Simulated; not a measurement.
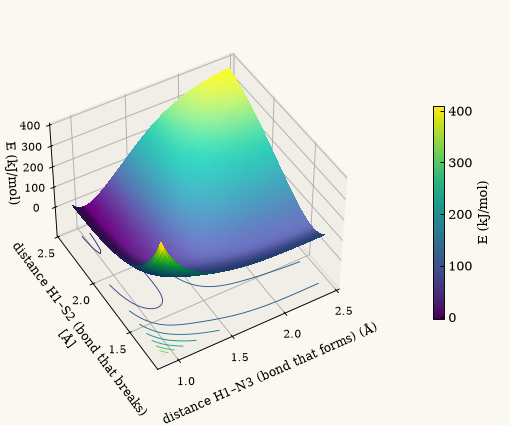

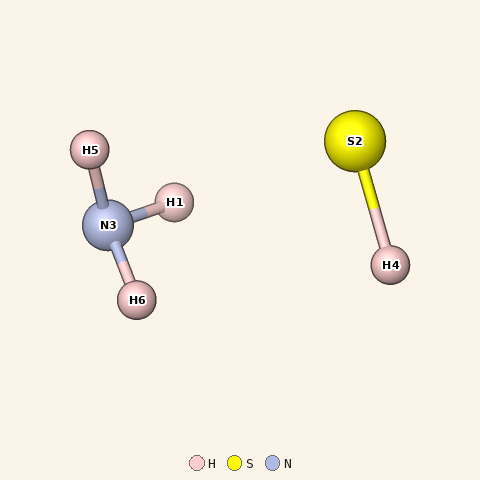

Energy landscape of the reacting system H₄NS (fragments H₂S + H₂N where the first distance is long, H₃N + HS where the second is long), spin multiplicity 2. The first coordinate is: distance H1–N3 (bond that forms); the second: distance H1–S2 (bond that breaks). Relaxed at each point: all other coordinates. The grid has 13 × 13 points. Points are written as (first, second). Energies are in kJ/mol, from the lowest grid point. These are results of UKS B3LYP-D4/def2-SVP, not measurements.

The picture shows a relief with its contours projected below. Between grid points the surface is interpolated. The second picture is the structure at the lowest point.

Describe this landscape.

Answer. The lowest grid point is at (0.985 Å, 2.424 Å). It lies in a valley that leaves the map towards separated partners. Some other grid points that lie below all their computed neighbours, which need not make them true minima: (1.965 Å, 1.352 Å) (82 kJ/mol higher). The highest grid point, (0.918 Å, 1.224 Å), lies 409 kJ/mol above the lowest.

The values on the grid:

```
second ↓, first →  0.918  0.985  1.078  1.183  1.298  1.420  1.549  1.683  1.822  1.965  2.112  2.263  2.418
            2.424     25      0      3     34     85    143    203    259    305    339    363    380    391
            2.300     28      2      3     34     83    139    196    248    290    321    343    358    368
            2.179     32      5      5     33     80    132    186    233    270    297    316    329    338
            2.062     39     10      8     33     76    124    172    214    246    268    284    295    302
            1.947     49     18     12     34     72    115    156    191    217    235    247    256    261
            1.836     64     30     20     36     67    104    137    165    185    199    209    216    220
            1.729     84     47     31     40     64     92    118    138    153    164    171    177    180
            1.626    113     71     47     48     63     82     99    113    123    131    136    140    143
            1.528    152    104     72     63     68     77     86     93     99    103    107    110    112
            1.436    202    148    107     87     81     80     81     82     84     86     88     90     91
            1.352    265    204    154    122    105     94     88     84     82     82     82     83     84
            1.278    339    271    212    169    141    122    109    100     95     92     91     92     92
            1.224    409    334    266    216    180    154    136    124    117    112    111    110    110
```

The input of one point:

```yaml
crystal:
  periodic: [false, false, false]
  atoms:
    - { symbol: H, position_ang: [-0.184753, -0.192388, -0.981969] }
    - { symbol: S, position_ang: [1.739729, -0.06847, 0.486633] }
    - { symbol: "N", position_ang: [-0.925681, 0.293431, -0.551585] }
    - { symbol: H, position_ang: [1.222828, -1.160104, 1.10233] }
    - { symbol: H, position_ang: [-0.669933, 1.265716, -0.389576] }
    - { symbol: H, position_ang: [-1.182189, -0.138183, 0.334167] }
magnetization:
  spin_polarized: true
  initial_magnetization: 1
basis:
  gaussian: { orbitals: def2-SVP }
hamiltonian:
  xc: { name: B3LYP }
  dispersion: d4
output:
  forces: true
relax:
  f_tol: 0.02
  max_steps: 50
  escape_saddle: false
  constraints: [{ distance: [0, 2] }, { distance: [0, 1] }]
```

Time for the 169 points that were run: 20 min on 1 thread of Intel(R) Xeon(R) 6975P-C (Granite Rapids), with other jobs on the host.
